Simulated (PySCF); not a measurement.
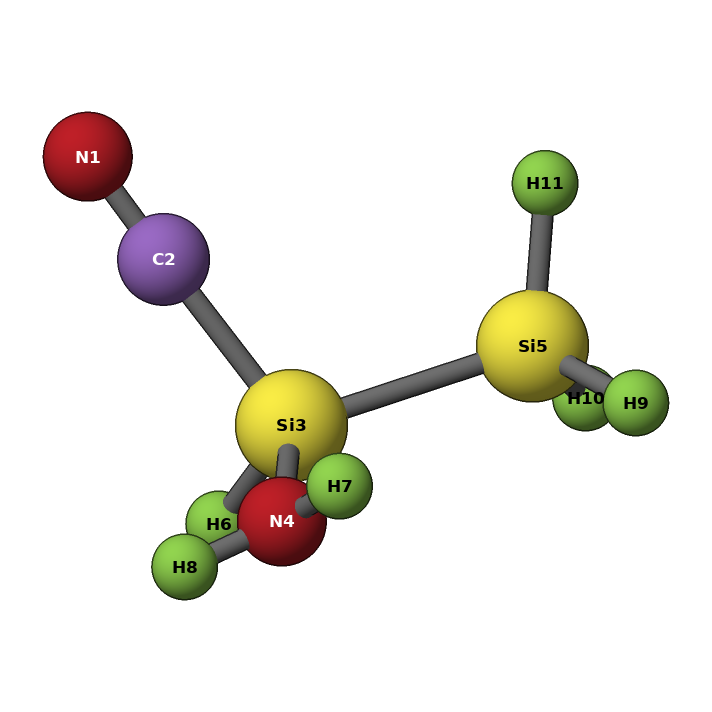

The questions are on ESP-fitted charges. The computed structure is the end point of a GFN2-xTB optimisation. No frequency run is at hand to confirm it as a minimum. Properties computed with PBE0/pcSseg-1, gas phase (PySCF 2.14.0).

**Which atom carries the highest charge (most positive or least negative)?**

Si3 (0.56 e).

**And the lowest?**

N4 (−0.99 e).

List the ESP-fitted charges.

| atom | value (e) |
| --- | --- |
| N1 | −0.39 |
| C2 | 0.12 |
| Si3 | 0.56 |
| N4 | −0.99 |
| Si5 | 0.14 |
| H6 | −0.09 |
| H7 | 0.38 |
| H8 | 0.40 |
| H9 | −0.03 |
| H10 | −0.06 |
| H11 | −0.05 |

The geometry is semi-empirical. Around Si such bond lengths and angles can be off by a tenth of an ångström or more and by several degrees, and values that hang on the shape move with them.

The PBE0/pcSseg-1 NMR shielding run behind this (11 atoms in its input) took 11 s of wall time on one thread of Arm Neoverse V1, with a peak memory of 0.61 GiB. The host was shared with other jobs, which can slow a run.
